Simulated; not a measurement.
**C3H4OS (SMILES C=CSC=O): density, localisation and related maps**

Input file:

```
crystal:
  periodic: [false, false, false]
  atoms:
    - {symbol: C, position_ang: [0.964569, 0.125755, 1.666630]}
    - {symbol: C, position_ang: [0.373865, 0.213988, 0.483043]}
    - {symbol: S, position_ang: [-0.601087, -1.063895, -0.194264]}
    - {symbol: C, position_ang: [-1.069858, -0.333084, -1.727975]}
    - {symbol: O, position_ang: [-0.759098, 0.752971, -2.123808]}
    - {symbol: H, position_ang: [1.558792, 0.951829, 2.037498]}
    - {symbol: H, position_ang: [0.881713, -0.751468, 2.297906]}
    - {symbol: H, position_ang: [0.449568, 1.086639, -0.157646]}
    - {symbol: H, position_ang: [-1.709964, -1.029134, -2.298584]}
basis:
  gaussian: {orbitals: def2-TZVPP}
hamiltonian: {xc: pbe0, dispersion: d4}
output: {orbitals: {seedname: orbitals}}
```

Command:

```sh
dft run in.yaml --threads 2 --pin off --events-out ev --progress --plain --max-ram 4352MiB
```

Geometry: PBE0-D4/def2-TZVP.

These are results of an electronic-structure code, RKS PBE0-D4/def2-TZVPP, not measurements.

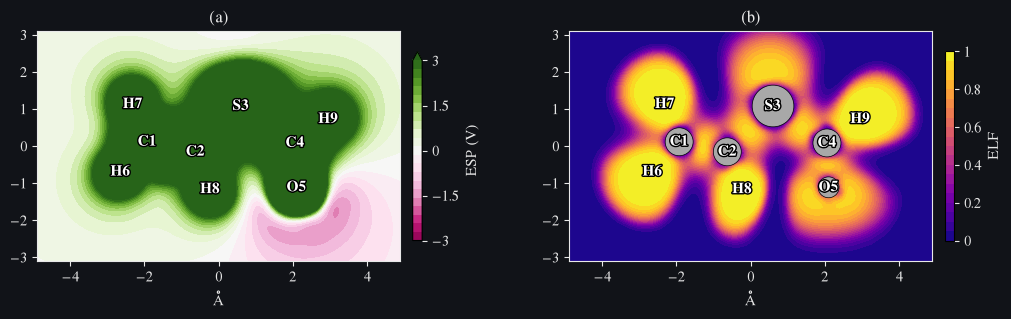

Figure 1. (a) electrostatic potential; (b) ELF on the molecular plane. Grey discs cover the atomic cores in the ELF map.

### What do the fields say about this system?

The plane passes through C, S, O and H nuclei. C–O (1.20 Å): the ELF peaks at about 0.85 between the atoms: a multiple bond. C–C (1.33 Å): the ELF peaks at about 0.90 between the atoms; a multiple bond. C–S (1.74 Å): the ELF peaks at about 0.90 between the atoms, as expected for localised, covalent bonding. C–H (1.08 Å): the ELF climbs to about 1 towards the hydrogen, as it does in any bond to H; a covalent bond by its length. The ELF also peaks beside O5 and S3, away from the bonds: lone-pair regions. In this plane, outside the dense part of the molecule, the potential is most negative (−1.6 V) near O5.

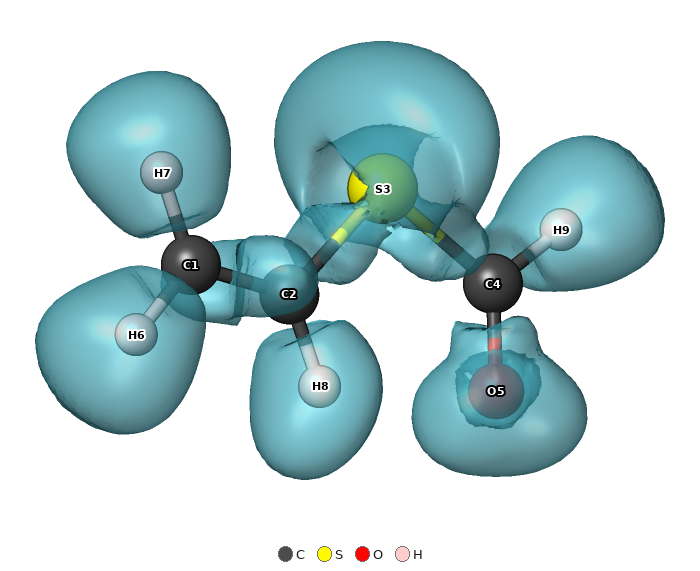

Figure 2. Isosurface of the electron localisation function at 0.75 (cyan), seen at a tilt. Only the valence region is drawn (cores and ρ < 0.01 e/Å³ removed).

### Describe the localisation domains.

The surface consists of one region between bonded C–C atoms (shared pairs), four regions around hydrogen nuclei, one region on O in which the atom's valence shell and bonds are merged and one region on S in which the atom's valence shell and bonds are merged.

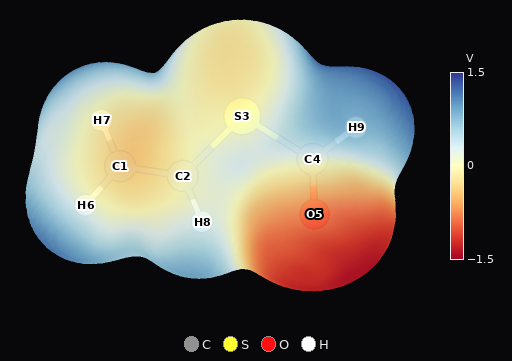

Figure 3. The electrostatic potential painted on the density surface at 0.002 e/bohr³, seen at a tilt; red is negative and blue positive.

### Describe the electrostatic potential map.

The most negative region (about −1.4 V) lies over O5, the most positive (about +1.3 V) over S3, C4 and H9. O5 is a likely acceptor of a hydrogen bond.

Time and hardware: the PBE0-D4/def2-TZVPP single point behind this (9 atoms in its input) took 4.4 s (wall time) on 2 threads of Arm Neoverse V1. The host was shared, and the program was a development build.
